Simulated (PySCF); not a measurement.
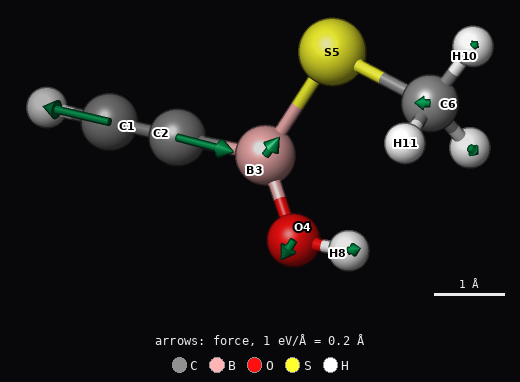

Starting geometry of C3H5BOS with the computed forces as green arrows. A ball-and-stick model, seen at a tilt.

The start comes from GFN2-xTB. Its atoms were then displaced at random by about 0.01 Å.

The calculation used PySCF 2.14.0, density-fitted response routines, PBE0-D3(BJ)/def2-SVP geometry optimisation, gas phase. 

Q: Is this structure relaxed? If not, where do the atoms go?

A: It isn't relaxed: the largest force vector, on a C atom, is 5.79 eV/Å. The final displacements follow the starting forces only in part (cosine between the two patterns 0.38). After 4 geometry steps the energy has fallen by 5.27 kcal/mol. The atom that moves furthest after the best rigid fit is an H atom (0.076 Å). By element the largest moves are H 0.076 Å, O 0.073 Å, C 0.048 Å, B 0.037 Å, S 0.026 Å. Near-neighbour distances that change, for instance: C–C 1.169 → 1.216 Å, B–O 1.325 → 1.355 Å, B–C 1.504 → 1.532 Å, B–S 1.840 → 1.813 Å. Bond angles that change, for instance: B–O–H 121.7° → 113.8°, O–B–S 121.0° → 124.3°, C–B–O 122.4° → 119.9°.

The PBE0-D3(BJ)/def2-SVP geometry optimisation behind this (11 atoms in its input) took 29 s of wall time on one thread of Intel Xeon Platinum 8259CL, with a peak memory of 0.47 GiB. The host was shared with other jobs.
